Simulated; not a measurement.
# 8 H2O + 1 H2CO in a periodic box: molecular dynamics, part 2 of 3

Purpose: to see how the packed molecules move, order and perhaps react. The start is relaxed first. Runs: 60 steps of 0.5 fs under a Langevin thermostat at 350 K; 60 steps of 0.5 fs under a Langevin thermostat and barostat at 350 K and 0 GPa. The molecules were packed at random to 0.961 g/cm³.

DFT r2SCAN+D3(BJ), plane waves, PAW, scalar-relativistic, no spin polarisation. The steps go on from the part before.

## 7. Positions and forces

Positions (Å) and forces (eV/Å):

```xyz
28
Lattice="6.702 0.000 0.000 0.000 6.702 0.000 0.000 0.000 6.702" Properties=species:S:1:pos:R:3:forces:R:3 pbc="T T T" time_fs=7.5 T=245 dE=0.5040
O     1.260    3.275    3.266   -0.389   -0.307    0.812
H     2.124    2.994    3.572    0.242   -0.193    0.305
H     1.474    3.620    2.412    0.091    0.342   -1.085
O    -0.275    0.328    5.557    0.069    1.561    0.564
H    -0.009    1.300    5.645   -0.522   -1.188    0.191
H     0.310    0.008    4.875    0.383   -0.370   -0.646
O     4.128    4.802    3.133    0.445    0.029   -0.803
H     4.678    4.721    2.319   -0.431    0.272    0.533
H     4.255    3.972    3.597   -0.052   -0.235    0.193
O     1.839   -0.143    3.391   -0.821    0.792   -0.119
H     1.851    0.415    2.605   -0.164    0.332    0.176
H     2.374   -0.865    3.097    0.775   -1.153    0.088
O     4.037    1.294    1.457   -0.957    0.526   -0.931
H     4.486    0.613    0.970    0.586   -0.455    0.308
H     4.325    1.411    2.369    0.244   -0.158    0.456
O     2.605    3.423    7.233   -0.641   -1.643   -0.102
H     3.266    4.095    7.293    0.868    0.814   -0.140
H     3.105    2.558    7.303   -0.472    1.106    0.357
O     6.832    3.057    5.895   -0.246   -0.096    0.912
H     7.632    3.378    6.353    0.205   -0.240   -0.223
H     6.908    3.328    4.984    0.359    0.279   -0.801
O     5.105    5.051    0.348   -0.631    1.252    0.548
H     5.594    5.754   -0.111   -0.086    0.570   -0.051
H     5.620    4.323    0.056    0.758   -1.870   -0.479
O     3.894    1.942    4.050    0.345    0.644   -0.299
C     3.788    0.976    4.765    0.185   -2.402   -0.926
H     4.046   -0.091    4.370   -0.204    1.711    0.842
H     3.365    1.055    5.775    0.060    0.081    0.320
28
Lattice="6.702 0.000 0.000 0.000 6.702 0.000 0.000 0.000 6.702" Properties=species:S:1:pos:R:3:forces:R:3 pbc="T T T" time_fs=15.0 T=190 dE=0.6888
O     1.260    3.286    3.267   -1.911    0.067    0.475
H     2.071    2.987    3.618    1.538   -0.532    0.497
H     1.471    3.647    2.418    0.344    0.218   -0.880
O    -0.307    0.318    5.534   -0.899    1.092    1.146
H    -0.093    1.281    5.686    0.042   -0.925   -0.236
H     0.316   -0.057    4.931    0.854   -0.126   -0.859
O     4.122    4.783    3.080    0.282    0.693   -0.926
H     4.750    4.741    2.321   -0.493    0.064    0.572
H     4.243    3.997    3.603    0.118   -0.610    0.255
O     1.786   -0.149    3.373   -1.514    1.023    0.952
H     1.570    0.534    2.720    0.634   -0.666    0.025
H     2.415   -0.797    3.093    0.760   -0.439   -0.827
O     4.032    1.315    1.434    0.324   -0.344    0.129
H     4.354    0.535    0.992    0.146   -0.506   -0.420
H     4.375    1.200    2.340   -0.486    0.672    0.085
O     2.625    3.422    7.255   -0.807   -1.075   -0.497
H     3.273    4.062    7.523    0.652    0.451    0.000
H     3.086    2.545    7.248   -0.312    1.064    0.534
O     6.777    3.020    5.902    0.472    0.557    0.619
H     7.558    3.420    6.338   -0.010   -0.580    0.327
H     6.934    3.338    5.012   -0.177   -0.012   -0.999
O     5.135    5.090    0.373   -0.704   -0.458    0.952
H     5.583    5.829   -0.042    0.654    0.297   -0.613
H     5.573    4.276    0.084    0.185    0.098   -0.351
O     3.851    1.933    4.051    0.031   -0.554    0.416
C     3.789    0.950    4.777    0.567    1.255   -0.543
H     4.051   -0.024    4.428    0.085   -0.865   -0.324
H     3.569    1.045    5.838   -0.374    0.142    0.490
28
Lattice="6.702 0.000 0.000 0.000 6.702 0.000 0.000 0.000 6.702" Properties=species:S:1:pos:R:3:forces:R:3 pbc="T T T" time_fs=22.5 T=260 dE=0.6170
O     1.242    3.278    3.272   -1.416    0.188   -0.177
H     2.038    2.937    3.625    1.337   -0.579    0.802
H     1.516    3.549    2.396    0.007    0.187   -0.580
O    -0.334    0.295    5.513   -0.482   -1.328   -0.165
H    -0.099    1.186    5.731    0.313    1.317    0.334
H     0.287    0.008    4.834    0.208   -0.068   -0.180
O     4.117    4.753    3.036    0.488    0.238   -0.466
H     4.863    4.798    2.388   -0.691   -0.182    0.577
H     4.256    4.008    3.635    0.081    0.073   -0.263
O     1.720   -0.152    3.386    0.342    0.507   -0.997
H     1.550    0.613    2.780    0.450   -1.082    0.695
H     2.494   -0.652    3.017   -0.954    0.470    0.375
O     4.019    1.298    1.389    0.213   -0.269    0.271
H     4.314    0.486    0.970    0.123   -0.242    0.010
H     4.265    1.240    2.339   -0.335    0.403   -0.290
O     2.624    3.426    7.255    0.730   -0.176    0.468
H     3.304    4.002    7.651   -0.567    0.443   -0.355
H     3.131    2.588    7.376   -0.671   -0.003   -0.031
O     6.736    2.992    5.883   -0.558    0.266   -0.678
H     7.459    3.362    6.413    0.388   -0.031   -0.509
H     6.824    3.259    4.930    0.514   -0.110    1.129
O     5.136    5.105    0.430    0.975   -1.050   -0.911
H     5.653    5.755   -0.088   -0.094    0.477    0.185
H     5.508    4.287   -0.021   -0.676    0.610    0.785
O     3.820    1.901    4.043    0.387   -0.202   -0.715
C     3.829    0.927    4.761   -0.258    0.522    1.886
H     4.082   -0.089    4.480    0.059   -0.195   -0.510
H     3.585    1.071    5.858    0.087   -0.184   -0.692
28
Lattice="6.702 0.000 0.000 0.000 6.702 0.000 0.000 0.000 6.702" Properties=species:S:1:pos:R:3:forces:R:3 pbc="T T T" time_fs=30.0 T=236 dE=0.6451
O     1.209    3.261    3.265    0.584   -0.293   -0.592
H     1.998    2.933    3.734   -0.242    0.232   -0.281
H     1.545    3.443    2.351   -0.326   -0.065    0.864
O    -0.349    0.265    5.509    0.478   -1.424   -1.249
H    -0.077    1.135    5.749    0.089    1.675    0.647
H     0.275    0.081    4.760   -0.655   -0.313    0.659
O     4.110    4.723    2.995    0.451    0.138   -0.186
H     4.895    4.797    2.421   -0.364    0.147   -0.147
H     4.317    3.968    3.551   -0.255   -0.181    0.265
O     1.671   -0.147    3.390    0.750   -0.036   -0.905
H     1.528    0.619    2.825   -0.321    0.273    0.133
H     2.451   -0.537    2.931   -0.673   -0.289    0.780
O     4.017    1.261    1.327   -0.079   -0.471   -0.377
H     4.301    0.379    0.984   -0.208    0.874    1.129
H     4.077    1.401    2.311    0.171   -0.599   -0.480
O     2.635    3.441    7.235   -1.074    0.923   -0.145
H     3.219    4.106    7.643   -0.009   -0.693   -0.197
H     2.940    2.550    7.427    0.813   -0.180    0.355
O     6.705    2.973    5.861    0.732    1.077   -1.927
H     7.529    3.295    6.276   -0.097   -0.120    0.235
H     6.853    3.301    4.903   -0.375   -0.819    1.710
O     5.145    5.079    0.473    0.476    0.194   -0.429
H     5.697    5.737   -0.012   -0.190   -0.253    0.116
H     5.377    4.247    0.012   -0.003    0.204    0.224
O     3.792    1.869    4.007    0.425   -0.431    0.286
C     3.848    0.917    4.781   -0.325   -0.543   -1.615
H     4.051   -0.120    4.382    0.010    0.893    0.615
H     3.559    1.044    5.822    0.219    0.079    0.511
```

On run 1: Against a set 350 K the second half averages 230 K with a spread of 18 K (in equilibrium 28 atoms would scatter by about 54 K, over a far longer run); 24 meV/atom has gone into potential energy, and a thermostat that acts over some 50 fs has not made it up in 30 fs. Over the second half H atoms stand 0.3 Å (root mean square) from where they began, and the farthest move is 0.7 Å.

## 8. Run 2

60 steps of 0.5 fs under a Langevin thermostat and barostat at 350 K and 0 GPa, starting from the last frame of an earlier run, with new velocities.

Input file input.yaml:

```yaml
accuracy: low
crystal:
  lattice:
    - [6.701759, 0.0, 0.0]
    - [0.0, 6.701759, 0.0]
    - [0.0, 0.0, 6.701759]
  atoms:
    - { symbol: O, position: [0.18046611, 0.48665527, 0.48724375] }
    - { symbol: H, position: [0.29812998, 0.43764144, 0.55718347] }
    - { symbol: H, position: [0.23050709, 0.51373922, 0.35075703] }
    - { symbol: O, position: [-0.05207453, 0.03949395, 0.82200776] }
    - { symbol: H, position: [-0.01155447, 0.16941205, 0.85776856] }
    - { symbol: H, position: [0.04104081, 0.01212292, 0.71031654] }
    - { symbol: O, position: [0.6132959, 0.70471894, 0.44689624] }
    - { symbol: H, position: [0.73041787, 0.71581913, 0.36121479] }
    - { symbol: H, position: [0.64421185, 0.59208465, 0.52990091] }
    - { symbol: O, position: [0.24936883, -0.02187982, 0.50588111] }
    - { symbol: H, position: [0.22806563, 0.09230221, 0.42146758] }
    - { symbol: H, position: [0.36568142, -0.0801275, 0.43739945] }
    - { symbol: O, position: [0.59937209, 0.18810199, 0.1980196] }
    - { symbol: H, position: [0.6417157, 0.05650034, 0.14688282] }
    - { symbol: H, position: [0.6084153, 0.20905992, 0.34486793] }
    - { symbol: O, position: [0.3931737, 0.51346009, 1.07951606] }
    - { symbol: H, position: [0.48034524, 0.61268461, 1.14037221] }
    - { symbol: H, position: [0.43865943, 0.38042642, 1.10815088] }
    - { symbol: O, position: [1.0005099, 0.44366065, 0.87459231] }
    - { symbol: H, position: [1.12338824, 0.49162004, 0.93644443] }
    - { symbol: H, position: [1.02261996, 0.49258566, 0.73162781] }
    - { symbol: O, position: [0.76775636, 0.75784937, 0.07056258] }
    - { symbol: H, position: [0.85007217, 0.85604974, -0.00172714] }
    - { symbol: H, position: [0.80233275, 0.63374633, 0.00184471] }
    - { symbol: O, position: [0.56582366, 0.27881601, 0.59793665] }
    - { symbol: C, position: [0.5741915, 0.13681662, 0.71339781] }
    - { symbol: H, position: [0.60440639, -0.01791037, 0.65384171] }
    - { symbol: H, position: [0.53097696, 0.15578629, 0.86874835] }
basis:
  ecutwfc: 500.0
kpoints:
  mp_grid: { grid: [1, 1, 1] }
hamiltonian:
  xc: r2scan
  dispersion: d3bj
scf:
  occupations: { method: fermi_dirac, width: 0.02 }
  lower_state_search: "off"
md:
  timestep: 0.5
  n_steps: 60
  ensemble: npt_langevin
  temperature: 350.0
  initial_velocities: maxwell_boltzmann
  seed: 900274
  friction: 0.02
  pressure: 0.0
  fix_cell: [shape]
```

On the command line:

```console
dft run input.yaml --threads 1 --pin off --max-ram 3072MiB --backend cpu --events-out ev --progress --plain --runs-dir out
```

The log of the run (excerpt; [...] marks lines left out):

```text
Warning: md: disabling space-group detection — thermal motion breaks the input geometry's symmetry, so no spatial operation reduces the k-mesh or symmetrises the density; time reversal is kept, so that k and −k are solved as one point where they differ and the mesh holds both, and exact [...]
Warning: the engine holds no damping parameters fitted to this dispersion correction and functional, so the run takes those fitted to r2scan beside the three-body term, which d3bj leaves out (hamiltonian.dispersion, under Limitations)
settings of this run that can trade accuracy for cost: accuracy: low. Do not mix this run's numbers with those of runs without the same settings; the input reference describes each key
[...]
Warning: RAYON_NUM_THREADS=1 ignored (pool sized by the plan → 1); use --threads N
[...]
md step     4: t =     2.00 fs  T =   241.5 K  F+E_penalty+E_count = -5657.01702501 eV  E_kin = 0.874183 eV  conserved = -5656.25764327 eV  P_inst = -2.1335 GPa  V = 300.9247 Å³  selection 1  (8 SCF iters)
[...]
md step     6: t =     3.00 fs  T =   261.2 K  F+E_penalty+E_count = -5657.02689808 eV  E_kin = 0.945293 eV  conserved = -5656.25783485 eV  P_inst = -1.8046 GPa  V = 300.8067 Å³  selection 1  (6 SCF iters)
md step     7: t =     3.50 fs  T =   284.5 K  F+E_penalty+E_count = -5657.09793676 eV  E_kin = 1.029565 eV  conserved = -5656.26055578 eV  P_inst = -1.5024 GPa  V = 300.7435 Å³  selection 1  (6 SCF iters)
md step     8: t =     4.00 fs  T =   317.1 K  F+E_penalty+E_count = -5657.17159333 eV  E_kin = 1.147708 eV  conserved = -5656.26332536 eV  P_inst = -1.1117 GPa  V = 300.6831 Å³  selection 1  (6 SCF iters)
```

## 9. The output, continued: dynamics from the last frame of the run before

Output, continued (excerpt; [...] marks lines left out):

```text
md step     9: t =     4.50 fs  T =   325.8 K  F+E_penalty+E_count = -5657.21599629 eV  E_kin = 1.179301 eV  conserved = -5656.26380773 eV  P_inst = -0.7221 GPa  V = 300.6412 Å³  selection 1  (6 SCF iters)
[...]
md step    21: t =    10.50 fs  T =   274.9 K  F+E_penalty+E_count = -5657.07074049 eV  E_kin = 0.995028 eV  conserved = -5656.26102098 eV  P_inst = -1.0323 GPa  V = 300.3875 Å³  selection 1  (6 SCF iters)
[...]
  cell: V = 295.4279 Å³ at the end; means of 61 rows, the approach among them: V = 299.0845 Å³, P_inst = -0.5480 GPa
  mean static stress (GPa): xx -1.1518  yy -0.7620  zz -0.8367  yz -0.1126  xz 0.5753  xy 0.3858
  the result is of one more SCF, on plane waves selected at the last cell: its energy does not rank with the rows'
settings of this run that can trade accuracy for cost: accuracy: low. Do not mix this run's numbers with those of runs without the same settings; the input reference describes each key
```

Run time: 14 min. Hardware: 1 thread of Arm Neoverse V2, shared host; peak memory 0.73 GiB.

## 10. The trajectory

One step in 4; energies are changes from step 0; msd is the mean square displacement from the start, the centre of mass held:

```csv
time (fs),T (K),potential energy change (meV/atom),conserved energy change (meV/atom),volume (Å³/atom),pressure (GPa),msd H (Å²),msd C (Å²),msd O (Å²)
0.0,338,0.0,0.00,10.75,-1.5,0.000,0.000,0.000
2.0,242,10.6,0.19,10.75,-2.1,0.003,0.000,0.000
4.0,317,5.0,-0.01,10.74,-1.1,0.008,0.001,0.001
6.0,305,6.2,0.06,10.73,0.5,0.015,0.002,0.001
8.0,323,7.4,0.05,10.73,0.7,0.021,0.003,0.003
10.0,292,6.5,-0.02,10.73,-0.8,0.029,0.006,0.004
12.0,267,7.8,0.09,10.73,-1.2,0.035,0.008,0.006
14.0,262,7.1,0.08,10.72,-0.5,0.038,0.013,0.007
16.0,286,3.1,0.08,10.71,0.2,0.038,0.016,0.010
18.0,317,-1.9,0.08,10.69,-0.1,0.037,0.018,0.012
20.0,313,-1.3,0.09,10.66,-1.5,0.040,0.022,0.015
22.0,277,-0.1,0.09,10.64,-1.6,0.046,0.026,0.018
24.0,274,-1.6,0.10,10.61,-0.8,0.054,0.033,0.020
26.0,285,-2.8,0.00,10.59,0.1,0.062,0.039,0.023
28.0,241,0.8,0.14,10.57,0.8,0.072,0.046,0.025
30.0,269,-3.0,0.00,10.55,0.1,0.082,0.053,0.027
```

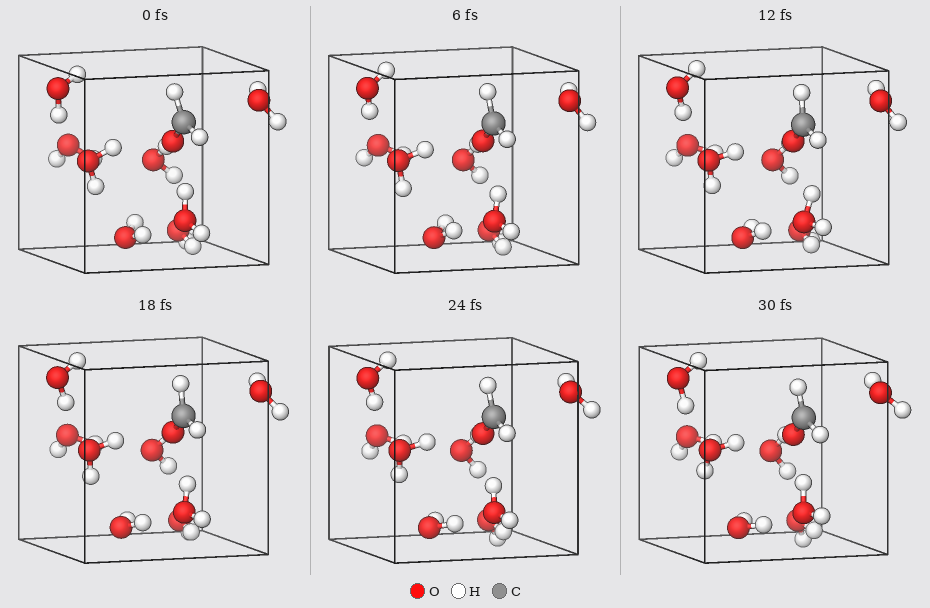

Six frames of the run, seen slightly off an axis. Each atom of the cell is drawn once. Atoms are followed across the cell's faces. Sticks are the contacts of the first frame, kept unless stretched by 40 %.

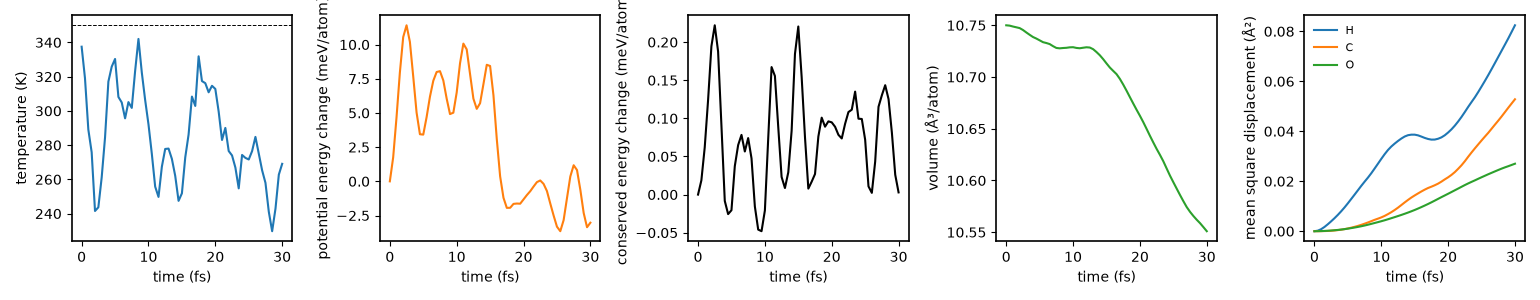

Traces against time; each panel has its own scale. The dashed line is the set temperature.

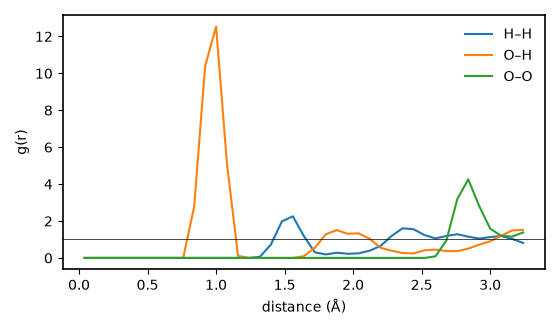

Pair distribution functions over the second half of the run, in bins of 0.08 Å, lightly smoothed, out to 3.3 Å.

First peaks of g(r) (not always the tallest), and, where a minimum follows, the mean number of second-named atoms round a first-named one up to the next minimum:

```csv
pair,peak (Å),height,minimum (Å),neighbours
H–H,1.56,2.3,1.80,0.9
O–H,1.00,12.5,1.24,1.8
O–O,2.84,4.3,-,-
```

(Continued in part 3 of 3.)
